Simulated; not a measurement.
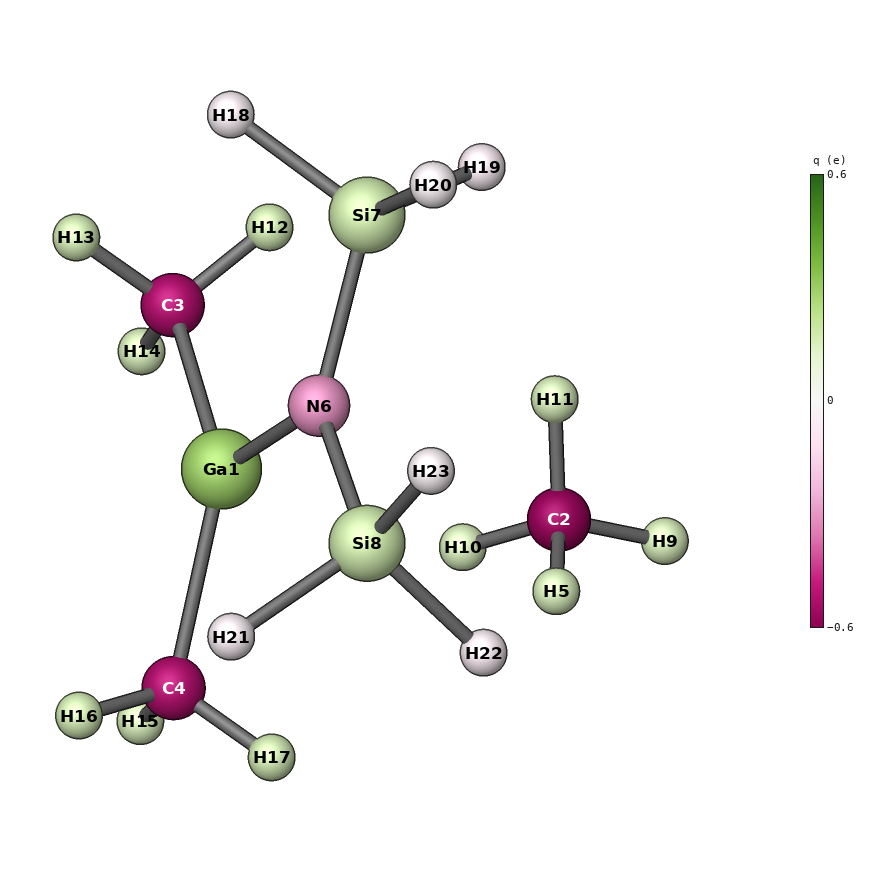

Atoms are coloured by their Mulliken charges. Computed geometry: PBE0-D4/def2-TZVP optimisation. No frequency run is at hand to confirm it as a minimum. Properties computed with RKS PBE0-D4/def2-TZVP.

Which atom carries the highest charge (most positive or least negative)?

Ga1 (0.28 e).

And the lowest?

C2 (−0.56 e).

List the Mulliken charges.

```csv
atom,value (e)
Ga1,0.28
C2,−0.56
C3,−0.52
C4,−0.52
H5,0.15
N6,−0.30
Si7,0.17
Si8,0.17
H9,0.15
H10,0.14
H11,0.15
H12,0.16
H13,0.16
H14,0.15
H15,0.15
H16,0.16
H17,0.16
H18,−0.04
H19,−0.05
H20,−0.03
H21,−0.04
H22,−0.05
H23,−0.03
```

Mulliken values depend strongly on the basis set and can even reverse the polarity of a bond.

The PBE0-D4/def2-TZVP run behind this (23 atoms in its input) took 3.7 min (wall time) on one NVIDIA H100 GPU, with 4 threads of AMD EPYC 7R13. The host and GPU were shared, and the program was a development build.
